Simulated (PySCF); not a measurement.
# CH9NOSi2: what the fields show

Input

```
{"job": {"kind": "uv", "xc": "wB97X-D", "basis": "def2-SVPD", "nstates": 8, "ntriplets": 3}, "charge": 0, "multiplicity": 1}
C     -2.805881    -0.165812     0.105916
O     -1.444508    -0.326414    -0.127954
Si    -0.236226     0.355955     0.713520
N      1.135150    -0.248226    -0.127183
Si     2.791517    -0.060130     0.312151
H     -3.078515    -0.550283     1.092032
H     -3.091333     0.887888     0.056453
H     -3.350866    -0.719881    -0.659453
H     -0.288451     1.818814     0.636034
H     -0.265844    -0.059821     2.120709
H      0.930321    -0.917926    -0.850503
H      3.161877    -0.937458     1.429859
H      2.975027     1.332269     0.714820
H      3.567054    -0.409448    -0.878517
```

Command:

```sh
OMP_NUM_THREADS=1 python probes_run.py task.json out
```

Geometry: GFN2-xTB.

All numbers below come from wB97X-D/def2-SVPD, SCF density, gas phase (PySCF 2.14.0).

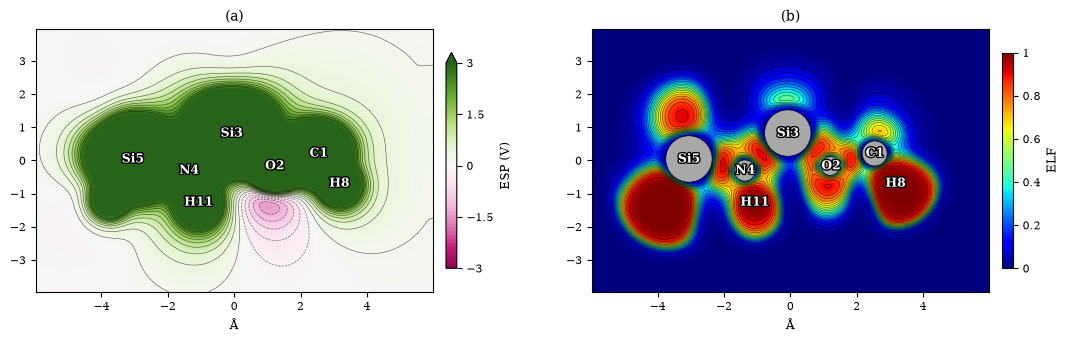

Figure 1. (a) molecular electrostatic potential; (b) electron localisation function on the plane of atoms O2, C1 and H8. Grey discs cover the atomic cores in the ELF map.

What does the map show?

The plane passes through C, O, Si, N and H nuclei.
C–O (1.39 Å): the ELF peaks at about 0.90 between the atoms: a polar covalent bond.
Si–O (1.62 Å): the ELF peaks at about 0.85 between the atoms; a short, strongly polar bond.
Si–N (1.72 Å): the ELF peaks at about 0.90 between the atoms; a shared but strongly polarised pair.
N–H (1.01 Å): the ELF climbs to about 1 towards the hydrogen, as it does in any bond to H; an ordinary covalent bond to hydrogen.
C–H (1.09 Å): the ELF climbs to about 1 towards the hydrogen; an ordinary covalent bond to hydrogen.
The ELF also peaks beside O2, away from the bonds: lone-pair regions.
In this plane, outside the dense part of the molecule, the potential is most negative (−1.5 V) near O2.

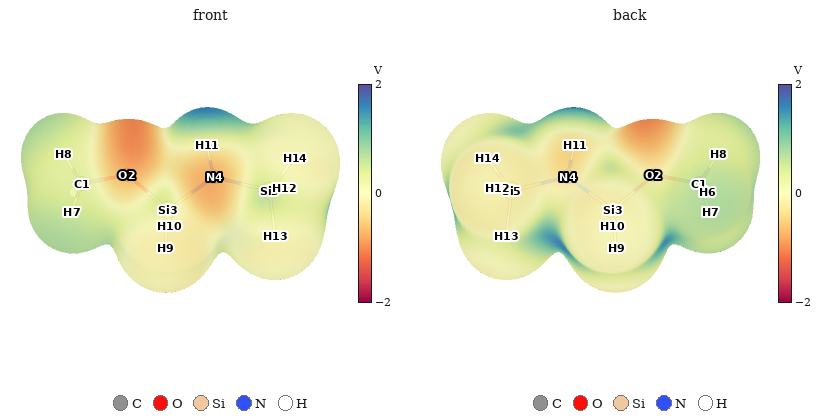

Figure 2. The electrostatic potential painted on the density surface at 0.002 e/bohr³, seen from the front and from behind; the colour scale runs from red (negative) to blue (positive).

Describe the electrostatic potential map.

The most negative region (about −1.0 V) lies over O2, the most positive (about +1.6 V) over Si3 and H11. O2 is a likely acceptor of a hydrogen bond.

Timing: the TDDFT wB97X-D/def2-SVPD run behind this (14 atoms in its input) took 30 s of wall time on one thread of Arm Neoverse V1, with a peak memory of 0.75 GiB. The host was shared, so the time is rough.
